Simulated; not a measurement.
# Gd2Mg2F: single-point calculation

System: Gd2Mg2F (slab, 5 atoms in the cell).
Method: DFT, PBE, plane waves, PAW, Ueff = 6 eV on Gd f.

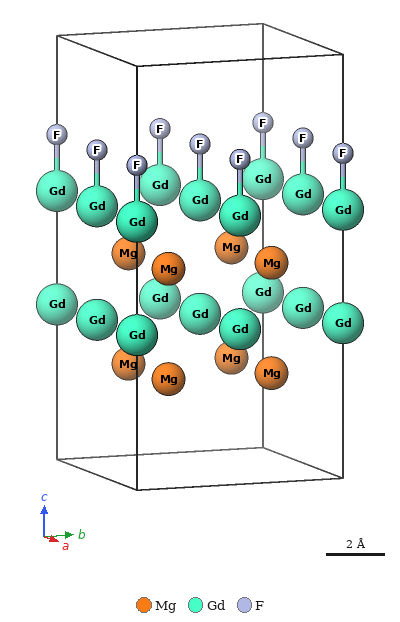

*The input geometry (ball-and-stick view of the 2 × 2 repeat of the cell, with the vacuum cut short, seen slightly off an axis).*

The input
```yaml
crystal:
  lattice:
    - [3.8339992413, 0.0, 0.0]
    - [0.0, 3.8339992413, 0.0]
    - [0.0, 0.0, 24.750998862]
  atoms:
    - { symbol: Mg, position: [0.5, 0.5, 0.3434204837] }
    - { symbol: Gd, position: [0.0, 0.0, 0.420871888], spin: 7.9 }
    - { symbol: Mg, position: [0.5, 0.5, 0.4998583343] }
    - { symbol: Gd, position: [0.0, 0.0, 0.5817365829], spin: 7.79 }
    - { symbol: F, position: [0.0, 0.0, 0.6615512177], spin: 1.0 }
basis:
  ecutwfc: 420
kpoints:
  mp_grid: { grid: [12, 12, 1] }
hamiltonian:
  xc: pbe
  hubbard: { sites: [{ species: Gd, l: f, u_eff: 6.0 }], double_counting: fll }
scf:
  occupations: { method: gaussian, width: 0.1 }
  lower_state_search: "off"
  n_extra_bands: 1
output:
  forces: true
  eigenvalues: true
magnetization:
  spin_polarized: true
efield:
  axis: 3
  dipole_correction: true
  ramp_width: 0.04
```

Run as:
```bash
dft run input.yaml --threads 4 --pin off --max-ram 10240MiB --backend cpu --events-out ev --progress --plain --runs-dir out
```

Log
```
Error: inconsistent input (scf.n_extra_bands): n_bands = 33 cannot host the net starting moment |Σ_I m_I| = 16.6900 μB: with N_el = 63 the majority spin channel must hold (N_el + |M|)/2 = 39.8450 electrons at no more than one per band — at least 40 bands (33 bands cap the reachable moment at 2·n_bands − N_el = 3.0000 μB); raise scf.n_extra_bands until at least 40 bands are solved (omitted, it auto-derives to 48) or lower the seeds (crystal.atoms[].spin / magnetization.per_species / magnetization.initial_magnetization)
```

What the run reported

- outcome: refused by the program
- hardware: 4 threads of Arm Neoverse V2, 24 GiB of memory available, shared host

Diagnosis

Settings chosen away from the usual ones: kpoints.mp_grid.grid set to [12, 12, 1] (from [8, 8, 1]); scf.n_extra_bands set to 1; hamiltonian.hubbard set to {"sites": [{"species": "Gd", "l": "f", "u_eff": 6.0}], "double_counting": "fll"}. The program refused the input: “inconsistent input (scf.n_extra_bands): n_bands = 33 cannot host the net starting moment |Σ_I m_I| = 16.6900 μB: with N_el = 63 the majority spin channel must hold (N_el + |M|)/2 = 39.8450 electrons at no more than one per band — at least 40 bands (33 bands cap the reachable moment at 2·n_bands − N_el = 3.0000 μB) …”

Run time: the run behind this (5 atoms in its input) lasted 0.1 s of wall time on 4 threads of Arm Neoverse V2. The machine was shared, so the time is rough. The program was a development build.
